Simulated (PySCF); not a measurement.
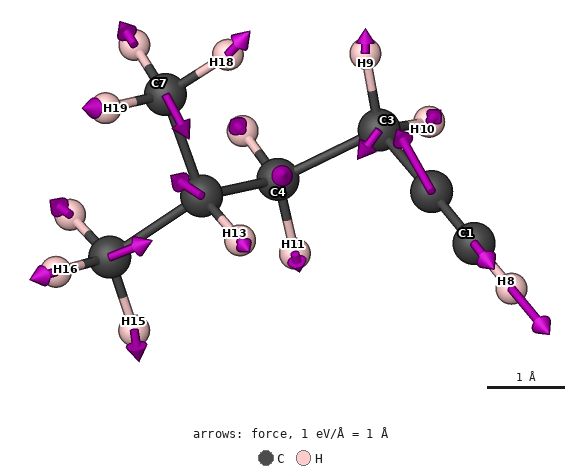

Starting geometry of C$_{7}$H$_{12}$ with the computed forces as purple arrows. Style: ball-and-stick. Shown face on.

The start comes from GFN2-xTB.

These are results of PBE0-D3(BJ)/def2-SVP geometry optimisation, gas phase (PySCF), not measurements. 

Is this structure relaxed? If not, where do the atoms go?

Answer. It isn't relaxed: the largest force vector, on a C atom, is 1.28 eV/Å. The final displacements have little in common with the starting forces (cosine between the two patterns 0.09). After 6 geometry steps the energy has fallen by 7.21 kJ/mol. The largest move after the best rigid fit is that of an H atom, 0.25 Å. Largest moves by element: H 0.25 Å, C 0.16 Å. Near-neighbour distances that change, for instance: C–H 1.049 → 1.074 Å, C–C 1.197 → 1.212 Å, C–H 1.089 → 1.103 Å, C–C 1.449 → 1.458 Å. Among the angles between lasting bonds that change: H–C–H 107.9° → 105.7°, C–C–C 111.8° → 113.9°. Cost: 49 s on 1 thread of Intel(R) Xeon(R) 6975P-C, with other jobs on the host.
